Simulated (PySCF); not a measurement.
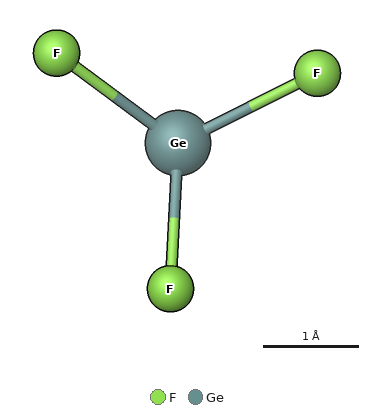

Figure 1. The structure (ball-and-stick view, seen on its broad side). Sticks mark near contacts. Bond lengths as drawn: F–Ge 1.72 Å.

GW calculation of GeF3

- system: GeF3, multiplicity 2, SMILES [F][Ge]([F])[F]
- method: G0W0 (SVWN5)/cc-pVDZ, UKS (PySCF 2.14.0)

The geometry comes from this level: PBE0-D4/def2-TZVP.

## Input (calc.py)
```python
# [F][Ge]([F])[F]
from pyscf import gto, dft
from pyscf.gw.ugw_ac import UGWAC

mol = gto.M(
    atom='''
F      1.460758    -0.910281     2.502375
Ge     0.605468    -0.443519    -0.599610
F     -2.443605    -1.534458    -0.891384
F      0.482258     2.774307    -1.049743
''',
    basis='cc-pvdz',
    max_memory=40,
    verbose=3,
    unit='bohr',
    spin=1,
)

mf = dft.UKS(mol)
mf.xc = 'svwn'
mf.grids.level = 4
mf.direct_scf_tol = 1e-08
mf.max_cycle = 60
mf.conv_tol = 1e-08
mf.kernel()

etot = mf.e_tot
print('E = %.10f Eh' % etot)

nocc = mol.nelec[0]
orbs = list(range(max(0, nocc - 2), min(mol.nao, nocc + 2)))
mygw = UGWAC(mf)
mygw.orbs = orbs
mygw.kernel()
for s in range(2):
    print('spin', s)
    for p in orbs:
        print('%4d %12.4f %12.4f' % (p + 1, mf.mo_energy[s][p] * 27.211386, mygw.mo_energy[s][p] * 27.211386))
```

Launch command:
```bash
OMP_NUM_THREADS=1 python calc.py
```

## Log
```
WARN: HOMO -0.236525692158796 >= LUMO -0.236525692158796

converged SCF energy = -2371.52921575225  <S^2> = 0.75070459  2S+1 = 2.0007045
E = -2371.5292157522 Eh

WARN: Memory may not be enough!

NotImplementedError
```

## What the run reported

| quantity | value |
| --- | --- |
| outcome | refused by the program |
| total energy | −2371.529216 hartree |
| basis functions | 69 |
| ⟨S²⟩ | 0.751 |
| dipole moment | 1.73 D |
| hardware | 1 thread of Arm Neoverse V1, 24 GiB of memory available, shared host |

The field converged, but a later step was refused: “NotImplementedError”

Time and hardware: the PySCF run behind this (4 atoms in its input) lasted 51 s of wall time on one thread of Arm Neoverse V1. The machine was shared, so the time is rough.
